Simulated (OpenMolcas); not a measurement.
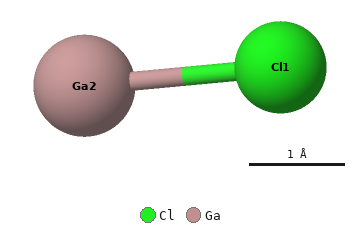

**Figure 1.** The input geometry (ball-and-stick view, seen at a tilt; atoms are numbered from 1 in the order of the input). Sticks mark near contacts.

# GaCl: excited-state calculation (part 1 of 3)

The run: excited-state calculation of GaCl, SMILES [Cl][Ga]. Method and program: CASPT2/ANO-R2, sfX2C (OpenMolcas 26.06).

The geometry comes from this level: GFN2-xTB.

**What the program printed**
```
--- Start Module: gateway ---

                                              &GATEWAY

                       available to each process: 1.9 GB of memory, 1 thread

++    Symmetry information:
      ---------------------

                    Character Table for C1

                             E
                    a        1  x, y, xy, Rz, z, xz, Ry, yz, Rx, I
--

++    Basis set information:
      ----------------------

      Basis set label: CL.ANO-R...5S4P3D1F.

      Electronic valence basis set:
      ------------------
      Associated Effective Charge  17.000000 au
      Associated Actual Charge     17.000000 au
      Nuclear Model: Finite nucleus - Gaussian distribution
        Gaussian exponent, Xi/bohr**(-2):  3.84638E+08

      Shell  nPrim  nBasis  Cartesian Spherical Contaminant
         s      17       5        X
         p      11       4        X
         d       7       3                 X
         f       5       1                 X

      Basis set label: GA.ANO-R...6S5P4D3F1G.

      Electronic valence basis set:
      ------------------
      Associated Effective Charge  31.000000 au
      Associated Actual Charge     31.000000 au
      Nuclear Model: Finite nucleus - Gaussian distribution
        Gaussian exponent, Xi/bohr**(-2):  2.62670E+08

      Shell  nPrim  nBasis  Cartesian Spherical Contaminant
         s      20       6        X
         p      15       5        X
         d       9       4                 X
         f       6       3                 X
         g       4       1                 X
--

++    Molecular structure info:
      -------------------------

                    ************************************************
                    **** Cartesian Coordinates / bohr, angstrom ****
                    ************************************************

     Center  Label                x              y              z                     x              y              z
        1      CL1              0.000000       0.000000       0.000000              0.000000       0.000000       0.000000
        2      GA2              0.000000       0.000000       4.098060              0.000000       0.000000       2.168600
--

            Nuclear Potential Energy            128.59743171 au

--- Stop Module: gateway /rc=_RC_ALL_IS_WELL_ ---
--- Module gateway spent 5 seconds ---

--- Start Module: seward ---

                                              &SEWARD

                       available to each process: 1.9 GB of memory, 1 thread

               SEWARD will generate:
                  Multipole Moment integrals up to order  2
                  Kinetic Energy integrals
                  Nuclear Attraction integrals (finite nuclei - Gaussian type)
                  One-Electron Hamiltonian integrals
                  Velocity integrals
                  Relativistic X2C integrals
                  Orbital angular momentum around (  0.0000   0.0000   2.7187 )
                  Velocity quadrupole around (  0.0000   0.0000   2.7187 )
                  Atomic mean-field integrals
                  RI decomposed two-electron repulsion integrals stored Cholesky style
                   - acCD auxiliary basis
                   - CD Threshold:   1.00E-04

                   Integrals are discarded if absolute value <: 1.00E-14
                   Integral cutoff threshold is set to       <: 1.00E-16

            Nuclear Potential Energy            128.59743171 au

      Basis set specifications :
      Symmetry species         a
      Basis functions          110

--- Stop Module: seward /rc=_RC_ALL_IS_WELL_ ---
--- Module seward spent 5 seconds ---

--- Start Module: rasscf ---

                                              &RASSCF

                       available to each process: 1.9 GB of memory, 1 thread

      Header of the ONEINT file:
      --------------------------

      OrdInt status: non-squared

      Cartesian coordinates in angstrom:
      -----------------------------------------------------
      No.  Label        X            Y            Z
      -----------------------------------------------------
       1   CL1        0.00000000   0.00000000   0.00000000
       2   GA2        0.00000000   0.00000000   2.16860000
      -----------------------------------------------------
      Nuclear repulsion energy =  128.59743171

++    Wave function specifications:
      -----------------------------

      Number of closed shell electrons          40
      Number of electrons in active shells       8
      Max number of holes in RAS1 space          0
      Max nr of electrons in RAS3 space          0
      Number of inactive orbitals               20
      Number of active orbitals                  7
      Number of secondary orbitals              83
      Spin quantum number                      0.0
      State symmetry                             1
--

++    Orbital specifications:
      -----------------------

      Symmetry species                           1
                                                 a
      Frozen orbitals                            0
      Inactive orbitals                         20
      Active orbitals                            7
      RAS1 orbitals                              0
      RAS2 orbitals                              7
      RAS3 orbitals                              0
      Secondary orbitals                        83
      Deleted orbitals                           0
      Number of basis functions                110
--

++    CI expansion specifications:
      ----------------------------

      Number of CSFs                           490
      Number of spin combinations              630
      Number of determinants                  1225
      Number of root(s) required                 3
      Root chosen for geometry opt.              3
      CI roots used                              1     2     3
      weights                                0.333 0.333 0.333
      highest root included in the CI            3
      max. size of the explicit Hamiltonian    200
--

++    Optimization specifications:
      ----------------------------

      RASSCF algorithm: LK RI/DF
      Maximum number of macro iterations       200
      Maximum number of SX iterations          100
      Threshold for RASSCF energy            1.000E-08
      Threshold for max MO rotation          1.000E-01
      Threshold for max BLB element          1.000E-04
      Level shift parameter                  5.000E-01
      Make Quasi-Newton update
--

      The MO-coefficients are taken from the file:
      step2.RasOrb
      Title: RASSCF average (pseudo-natural) orbitals

      Total molecular charge    0.00

      ************************************************************************************************************************
      *                                            Wave function control section                                             *
      ************************************************************************************************************************

                                         RASSCF iterations: Energy and convergence statistics
                                         ----------------------------------------------------

          iter iter root      energy       change     param      element    value   shift minimum  type update hh:mm:ss
 Nr of preliminary CI iterations:   4
      Total energies have been shifted. Add                -2000.00 au
        1   1    4    0  -403.16349185    0.00E+00   1.46E-04   22  36 1 -2.04E-05   0.32   0.00    SX    NO    0:00:01
        2   1    3    0  -403.16349186   -1.30E-08* -5.48E-05   21  45 1  8.01E-06   0.32   0.00    SX    NO    0:00:00
        3   1    3    0  -403.16349187   -2.00E-09   2.50E-05   21  45 1  4.48E-06   0.32   0.00    SX    NO    0:00:00
        4   6    4    0  -403.16349510   -3.24E-06*  1.26E-04   23  35 1  1.82E-05   0.32   0.00    SX    NO    0:00:00
        5   1    3    0  -403.16349511   -9.32E-09  -8.70E-05   19  80 1  9.98E-06   0.32   1.30    QN   YES    0:00:00
      Convergence after  5 iterations
        6   3    3    0  -403.16349511   -2.06E-09  -8.70E-05   19  80 1 -1.01E-05   0.32   1.30    QN   YES    0:00:00

      ************************************************************************************************************************
                                                      Wave function printout:
                       occupation of active orbitals, and spin coupling of open shells (u,d: Spin up or down)
      ************************************************************************************************************************

      Note: transformation to natural orbitals
      has been made, which may change the order of the CSFs.

      printout of CI-coefficients larger than  0.05 for root  1
      energy=   -2403.282246
      conf/sym  1111111     Coeff  Weight
             1  2222000   0.97690 0.95432
             3  2220200  -0.05447 0.00297
             6  2220020  -0.05447 0.00297
            10  2220002  -0.07838 0.00614
            11  22u2d00  -0.05134 0.00264
            21  22uud0d  -0.05333 0.00284
            33  2u220d0   0.05134 0.00264
            45  2u2u0dd   0.05333 0.00284
            52  u22d200   0.06090 0.00371
            57  u22d020   0.06090 0.00371

      printout of CI-coefficients larger than  0.05 for root  2
      energy=   -2403.104120
      conf/sym  1111111     Coeff  Weight
             2  222ud00   0.22012 0.04845
             4  222u0d0  -0.94857 0.89979
            63  u22d0ud   0.14299 0.02045
            65  u22u0dd  -0.07945 0.00631
           188  022u0d2   0.06205 0.00385

      printout of CI-coefficients larger than  0.05 for root  3
      energy=   -2403.104120
      conf/sym  1111111     Coeff  Weight
             2  222ud00   0.94857 0.89979
             4  222u0d0   0.22012 0.04845
            60  u22du0d  -0.14299 0.02045
            61  u22ud0d   0.07945 0.00631
           186  022ud02  -0.06205 0.00385

      Natural orbitals and occupation numbers for root  1
      sym 1:   1.984689   1.989742   1.989742   1.952836   0.028199   0.028199   0.026594

      Natural orbitals and occupation numbers for root  2
      sym 1:   1.945541   1.994305   1.991827   1.004632   0.017972   1.003413   0.042311

      Natural orbitals and occupation numbers for root  3
      sym 1:   1.945541   1.991827   1.994305   1.004632   1.003413   0.017972   0.042311

      ************************************************************************************************************************
      *                                                    Final results                                                     *
      ************************************************************************************************************************

++    Final optimization conditions:
      ------------------------------

      Average CI energy                           -2403.16349511
      RASSCF energy for state  3                  -2403.10411981
      Super-CI energy                                -0.00000000
      RASSCF energy change                            0.00000000
      Max change in MO coefficients               8.712E-05
      Max non-diagonal density matrix element    -8.700E-05
      Maximum BLB matrix element                 -1.007E-05
      (orbital pair  19,  80 in symmetry   1)
      Norm of electronic gradient            8.478E-02
--

      Final state energy(ies):
      ------------------------

::    RASSCF root number  1 Total energy:  -2403.28224572
::    RASSCF root number  2 Total energy:  -2403.10411981
::    RASSCF root number  3 Total energy:  -2403.10411981
      Von Neumann Entropy (Root   1) =  0.31563

      Mulliken population analysis for root number:  1
      -----------------------------------------------

++    Molecular charges:
      ------------------

      Mulliken charges per centre
      ---------------------------

                CL1     GA2
      Total   17.3484 30.6516

      N-E     -0.3484  0.3484

      Total electronic charge=   48.000000

      Total            charge=   -0.000000
--

      Expectation values of various properties for root number:  1
      -----------------------------------------------------------

++    Molecular properties:
      ---------------------

      Charge (e):
                      =   -0.0000
      Dipole Moment (debye):
      Origin of the operator (angstrom)=    0.0000    0.0000    1.4387
                   X= -5.9137E-13               Y= -5.6102E-13               Z=  1.4127E+00           Total=  1.4127E+00
      Quadrupole Moment (debye*angstrom):
      Origin of the operator (angstrom)=    0.0000    0.0000    1.4387
                  XX= -2.7220E+01              XY= -8.4281E-13              XZ=  1.3469E-12              YY= -2.7220E+01
                  YZ=  1.0162E-12              ZZ= -3.3078E+01
      In traceless form (debye*angstrom)
                  XX=  2.9288E+00              XY= -1.2642E-12              XZ=  2.0204E-12              YY=  2.9288E+00
                  YZ=  1.5244E-12              ZZ= -5.8576E+00
--

      LoProp population analysis for root number:  1
      -----------------------------------------------

++    LoProp analysis:
      ----------------

++    Static properties:
      ------------------

      LoProp Charges per center

                   CL1      GA2
      Nuclear     17.0000  31.0000
      Electronic -17.2551 -30.7449

      Total       -0.2551   0.2551
--

      Natural Bond Order analysis for root number:  1

++    Natural Bond Order analysis
      ---------------------------
      Based on LoProp computed density
      -------------------------------------------------------------------------------------
      Atom A       Atom B       Bond Order
      -------------------------------------------------------------------------------------
      NBO located      1.000 non-bonded electrons on atom CL1
      NBO located      1.000 non-bonded electrons on atom CL1
      NBO located      1.000 non-bonded electrons on atom CL1
      NBO located      0.987 non-bonded electrons on atom CL1
      NBO located      0.987 non-bonded electrons on atom CL1
      NBO located      1.000 non-bonded electrons on atom CL1
      NBO located      1.000 non-bonded electrons on atom CL1
      NBO located      0.999 non-bonded electrons on atom GA2
      NBO located      0.999 non-bonded electrons on atom GA2
      NBO located      0.999 non-bonded electrons on atom GA2
      NBO located      1.000 non-bonded electrons on atom GA2
      NBO located      0.999 non-bonded electrons on atom GA2
      NBO located      0.999 non-bonded electrons on atom GA2
      NBO located      1.000 non-bonded electrons on atom GA2
      NBO located      1.000 non-bonded electrons on atom GA2
      NBO located      1.000 non-bonded electrons on atom GA2
      NBO located      1.000 non-bonded electrons on atom GA2
      NBO located      1.000 non-bonded electrons on atom GA2
      NBO located      1.000 non-bonded electrons on atom GA2
      NBO located      1.000 non-bonded electrons on atom GA2
      NBO located      1.000 non-bonded electrons on atom GA2
      The remaining    3.359 electrons are to be considered as diffuse
--

--

      Von Neumann Entropy (Root   2) =  1.22571

      Mulliken population analysis for root number:  2
      -----------------------------------------------

++    Molecular charges:
      ------------------

      Mulliken charges per centre
      ---------------------------

                CL1     GA2
      Total   17.0771 30.9229

      N-E     -0.0771  0.0771

      Total electronic charge=   48.000000
```

The OpenMolcas run behind this (2 atoms in its input) took 27 s on one thread of Arm Neoverse V1. Command: `pymolcas step3.inp > step3.log`. The host was shared with other jobs, which can slow a run.
